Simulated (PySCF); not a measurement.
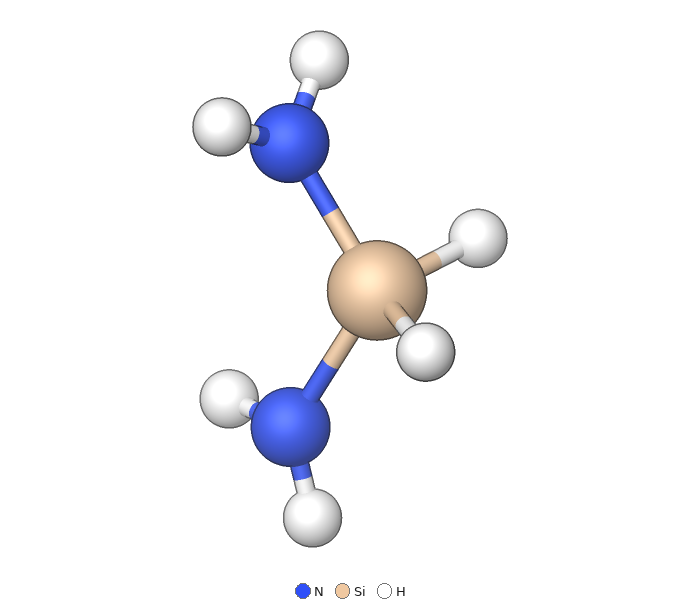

Geometry: a frame of a GFN2-xTB molecular-dynamics simulation, not a minimum. Properties computed with PBE0/def2-SVPD, gas phase (PySCF 2.14.0). Excitations: vertical, linear response.

Question: What is the HOMO energy (Kohn–Sham orbital)?

Answer: −7.16 eV.

Question: What is the mean static polarisability?

Answer: 45.0 bohr³.

Question: What is the LUMO energy (Kohn–Sham orbital)?

Answer: 0.46 eV.

Question: What is the dipole moment?

Answer: 1.00 D.

Time and hardware: the TDDFT PBE0/def2-SVPD run behind this (9 atoms in its input) took 14 s (wall time) on one thread (processor not recorded).
